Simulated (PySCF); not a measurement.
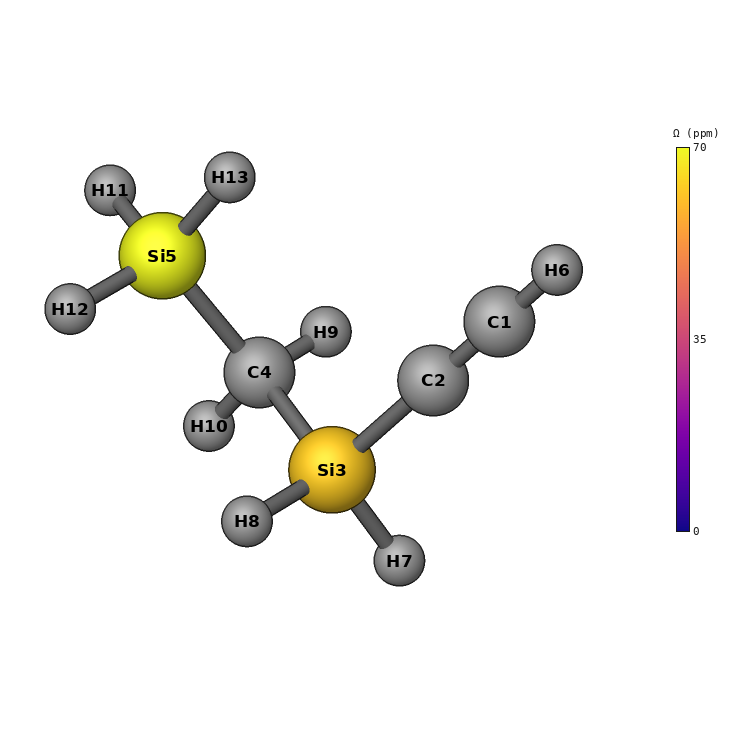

The Si atoms are coloured by the span of their shielding tensor. Geometry: an end point of a reaction path computed with GFN2-xTB. Properties computed with GIAO PBE0/pcSseg-1 NMR shielding, non-relativistic, gas phase (PySCF 2.14.0). Principal shieldings σ11 ≤ σ22 ≤ σ33, span Ω = σ33 − σ11, skew κ = 3(σiso − σ22)/Ω.

> Which Si atom has the most anisotropic shielding?

Si5, with a span of 70 ppm.

Give the shielding tensors of the Si atoms.

```csv
atom,σ11,σ22,σ33,σiso,Ω,κ
Si3,392.9,396.8,455.3,415.0,62.4,0.87
Si5,396.7,406.2,466.7,423.2,70.0,0.73
```

Shieldings and span in ppm.

Timing: the PBE0/pcSseg-1 NMR shielding run behind this (13 atoms in its input) took 18 s of wall time on one thread of Arm Neoverse N1, with a peak memory of 0.69 GiB. The host was shared with other jobs, which can slow a run.
